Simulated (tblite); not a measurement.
## Geometry relaxation, with input and output: C₂H₄F₂

- system: C₂H₄F₂
- method: GFN2-xTB geometry optimisation, gas phase (tblite 0.8.0)

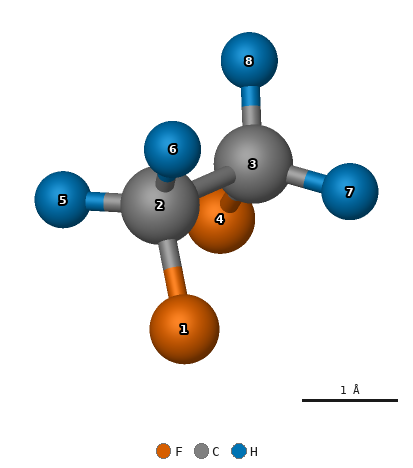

Fig. 1: The input geometry (ball-and-stick view, seen at a tilt; atoms are numbered from 1 in the order of the input). Bond lengths as drawn: C–C 1.53 Å, C–F 1.35 to 1.37 Å and C–H 1.08 to 1.10 Å.

**Input file**
```
{"job": {"xc": "GFN2-xTB", "basis": "xTB", "kind": "relax"}, "charge": 0, "multiplicity": 1}
F     -1.183200    -0.995500     0.760900
C     -0.754400    -0.042800    -0.122300
C      0.743900     0.161800     0.089100
F      1.413300    -0.906400    -0.399400
H     -0.969600    -0.402200    -1.116100
H     -1.313000     0.870500     0.083400
H      0.983000     0.276700     1.141100
H      1.089000     1.047400    -0.461300
```

The first line tells a small driver script what to run in tblite; the rest is the geometry in Å.

Machine: 1 CPU thread, shared host.

Launch command:
```bash
OMP_NUM_THREADS=1 python <driver script> task.json out
```

**Output**
```
step      E/eV     max force
  0    -429.29692    0.820
  1    -429.31099    0.206
  2    -429.31287    0.165
  3    -429.31611    0.148
  4    -429.31726    0.118
  5    -429.31875    0.126
  6    -429.31955    0.101
  7    -429.32019    0.077
  8    -429.32079    0.079
  9    -429.32150    0.081
 10    -429.32203    0.072
 11    -429.32234    0.053
 12    -429.32257    0.054
 13    -429.32284    0.048
 14    -429.32316    0.051
 15    -429.32351    0.057
 16    -429.32391    0.077
 17    -429.32456    0.091
 18    -429.32570    0.126
 19    -429.32718    0.129
 20    -429.32822    0.090
 21    -429.32886    0.064
 22    -429.32930    0.059
 23    -429.32956    0.051
 24    -429.32968    0.019
 25    -429.32968    0.019
 26    -429.32970    0.015
 27    -429.32972    0.007
 28    -429.32972    0.006
 29    -429.32973    0.005
 30    -429.32973    0.004
 31    -429.32973    0.002
```

**Trajectory as extended XYZ (Å, eV, eV/Å), 12 frames, from step=0 to step=31**
```
8
Properties=species:S:1:pos:R:3:forces:R:3 step=0 energy=-429.29692
F    -1.1832   -0.9955    0.7609   -0.2610  -0.0510   0.0660
C    -0.7544   -0.0428   -0.1223    0.3020   0.0840   0.5500
C     0.7439    0.1618    0.0891   -0.3960   0.6040  -0.3880
F     1.4133   -0.9064   -0.3994    0.4120  -0.3750  -0.1280
H    -0.9696   -0.4022   -1.1161   -0.0320  -0.2010  -0.4480
H    -1.3130    0.8705    0.0834   -0.0310   0.1180   0.0690
H     0.9830    0.2767    1.1411    0.0350  -0.1300   0.3010
H     1.0890    1.0474   -0.4613   -0.0290  -0.0490  -0.0230
8
Properties=species:S:1:pos:R:3:forces:R:3 step=2 energy=-429.31287
F    -1.1902   -0.9965    0.7631   -0.1580   0.0210   0.0410
C    -0.7505   -0.0423   -0.1142   -0.0650  -0.0320  -0.0170
C     0.7382    0.1717    0.0836    0.0580  -0.0250   0.0010
F     1.4221   -0.9121   -0.4014    0.1120   0.0740   0.0140
H    -0.9693   -0.4060   -1.1234    0.0470  -0.0350   0.0090
H    -1.3136    0.8735    0.0856    0.0160   0.0290   0.0570
H     0.9834    0.2730    1.1459   -0.0070  -0.0970  -0.0050
H     1.0888    1.0482   -0.4638   -0.0030   0.0650  -0.0990
8
Properties=species:S:1:pos:R:3:forces:R:3 step=5 energy=-429.31875
F    -1.2157   -0.9905    0.7675   -0.0130   0.0570  -0.0250
C    -0.7545   -0.0459   -0.1124    0.0530   0.0110   0.0090
C     0.7414    0.1721    0.0810   -0.0400  -0.0220   0.0110
F     1.4425   -0.9014   -0.4012    0.0320   0.0350  -0.0440
H    -0.9632   -0.4126   -1.1227   -0.0190  -0.0090   0.0340
H    -1.3093    0.8763    0.0934    0.0520  -0.0260  -0.0390
H     0.9829    0.2582    1.1453    0.0130   0.0210  -0.0180
H     1.0850    1.0533   -0.4754   -0.0790  -0.0660   0.0720
8
Properties=species:S:1:pos:R:3:forces:R:3 step=8 energy=-429.32079
F    -1.2281   -0.9820    0.7675   -0.0030  -0.0290   0.0480
C    -0.7516   -0.0473   -0.1118   -0.0250  -0.0300  -0.0040
C     0.7400    0.1678    0.0821    0.0290  -0.0210   0.0180
F     1.4545   -0.8926   -0.4069    0.0070  -0.0350  -0.0460
H    -0.9631   -0.4165   -1.1186   -0.0180  -0.0160  -0.0360
H    -1.3011    0.8760    0.0913    0.0220   0.0590  -0.0480
H     0.9845    0.2546    1.1437    0.0180   0.0130   0.0450
H     1.0738    1.0495   -0.4719   -0.0290   0.0580   0.0230
8
Properties=species:S:1:pos:R:3:forces:R:3 step=11 energy=-429.32234
F    -1.2378   -0.9773    0.7730    0.0040   0.0050   0.0180
C    -0.7515   -0.0518   -0.1113   -0.0110  -0.0070   0.0000
C     0.7416    0.1617    0.0848    0.0000   0.0190  -0.0120
F     1.4640   -0.8886   -0.4174   -0.0380   0.0190   0.0140
H    -0.9656   -0.4221   -1.1186    0.0070  -0.0210   0.0120
H    -1.2902    0.8819    0.0819    0.0130  -0.0050  -0.0290
H     0.9886    0.2530    1.1472    0.0060  -0.0510  -0.0140
H     1.0600    1.0526   -0.4640    0.0190   0.0410   0.0100
8
Properties=species:S:1:pos:R:3:forces:R:3 step=14 energy=-429.32316
F    -1.2409   -0.9743    0.7789    0.0190   0.0460  -0.0100
C    -0.7525   -0.0546   -0.1110    0.0360   0.0320  -0.0020
C     0.7415    0.1628    0.0845   -0.0320   0.0180   0.0030
F     1.4625   -0.8850   -0.4212    0.0050   0.0060  -0.0320
H    -0.9657   -0.4289   -1.1172    0.0100  -0.0310   0.0240
H    -1.2842    0.8845    0.0725   -0.0350  -0.0190  -0.0030
H     0.9913    0.2439    1.1472   -0.0120  -0.0200  -0.0110
H     1.0571    1.0610   -0.4582    0.0090  -0.0320   0.0320
8
Properties=species:S:1:pos:R:3:forces:R:3 step=16 energy=-429.32391
F    -1.2433   -0.9665    0.7845    0.0140   0.0330   0.0170
C    -0.7512   -0.0552   -0.1113   -0.0090   0.0250  -0.0110
C     0.7397    0.1641    0.0847    0.0270  -0.0260   0.0090
F     1.4616   -0.8794   -0.4284    0.0270  -0.0060  -0.0640
H    -0.9648   -0.4389   -1.1131    0.0190  -0.0290  -0.0060
H    -1.2802    0.8857    0.0619   -0.0750   0.0140   0.0090
H     0.9932    0.2324    1.1462   -0.0240   0.0090   0.0320
H     1.0540    1.0671   -0.4491    0.0210  -0.0200   0.0140
8
Properties=species:S:1:pos:R:3:forces:R:3 step=19 energy=-429.32718
F    -1.2510   -0.9206    0.8167   -0.0220  -0.0140   0.0810
C    -0.7485   -0.0523   -0.1148   -0.1070  -0.0530  -0.0020
C     0.7387    0.1641    0.0869    0.1070  -0.0710  -0.0050
F     1.4634   -0.8530   -0.4787    0.0070   0.0360  -0.0410
H    -0.9550   -0.4931   -1.0949    0.0280   0.0520  -0.0270
H    -1.2813    0.8939    0.0132   -0.0580   0.0060  -0.0230
H     0.9956    0.1791    1.1495   -0.0280   0.0270   0.0350
H     1.0471    1.0913   -0.4024    0.0720   0.0190  -0.0180
8
Properties=species:S:1:pos:R:3:forces:R:3 step=22 energy=-429.32930
F    -1.2543   -0.8954    0.8403   -0.0200  -0.0050   0.0200
C    -0.7520   -0.0522   -0.1156    0.0330  -0.0130   0.0310
C     0.7423    0.1623    0.0869   -0.0510   0.0290  -0.0010
F     1.4641   -0.8370   -0.5099    0.0060   0.0080  -0.0050
H    -0.9463   -0.5178   -1.0867   -0.0140   0.0390  -0.0030
H    -1.2921    0.8953   -0.0139    0.0150  -0.0430  -0.0340
H     0.9926    0.1516    1.1526    0.0050   0.0050  -0.0230
H     1.0548    1.1026   -0.3783    0.0260  -0.0200   0.0140
8
Properties=species:S:1:pos:R:3:forces:R:3 step=25 energy=-429.32968
F    -1.2562   -0.8928    0.8454   -0.0010   0.0090  -0.0150
C    -0.7521   -0.0539   -0.1140    0.0150   0.0030   0.0020
C     0.7413    0.1626    0.0869   -0.0120   0.0140   0.0030
F     1.4644   -0.8339   -0.5145   -0.0010   0.0050   0.0060
H    -0.9460   -0.5180   -1.0861   -0.0130   0.0020   0.0130
H    -1.2925    0.8933   -0.0201    0.0040  -0.0180  -0.0060
H     0.9926    0.1489    1.1521    0.0090  -0.0030  -0.0120
H     1.0576    1.1034   -0.3744   -0.0020  -0.0120   0.0100
8
Properties=species:S:1:pos:R:3:forces:R:3 step=28 energy=-429.32972
F    -1.2563   -0.8925    0.8448   -0.0030  -0.0020   0.0010
C    -0.7515   -0.0538   -0.1140   -0.0030  -0.0010  -0.0010
C     0.7410    0.1629    0.0871    0.0040  -0.0020   0.0000
F     1.4643   -0.8336   -0.5142    0.0020   0.0000   0.0000
H    -0.9468   -0.5179   -1.0854   -0.0060  -0.0020  -0.0010
H    -1.2924    0.8925   -0.0205   -0.0020   0.0020  -0.0040
H     0.9932    0.1487    1.1517    0.0060   0.0000   0.0020
H     1.0576    1.1031   -0.3739    0.0010   0.0050   0.0020
8
Properties=species:S:1:pos:R:3:forces:R:3 step=31 energy=-429.32973
F    -1.2568   -0.8925    0.8446   -0.0010   0.0010   0.0020
C    -0.7516   -0.0539   -0.1141   -0.0010   0.0000   0.0000
C     0.7413    0.1629    0.0872   -0.0010   0.0000   0.0000
F     1.4646   -0.8335   -0.5141    0.0010   0.0010  -0.0020
H    -0.9478   -0.5182   -1.0853    0.0010  -0.0010   0.0000
H    -1.2926    0.8925   -0.0211    0.0000   0.0010  -0.0010
H     0.9942    0.1486    1.1517    0.0000  -0.0010  -0.0010
H     1.0577    1.1035   -0.3735   -0.0010  -0.0010   0.0020
```

**Results in brief**

| quantity | value |
| --- | --- |
| outcome | converged |
| total energy | −429.3297 eV |
| peak memory | 0.18 GiB |

Time and hardware: the GFN2-xTB geometry optimisation behind this (8 atoms in its input) took 0.08 s (wall time) on one thread of Arm Neoverse V2. The machine was shared, so the time is rough.
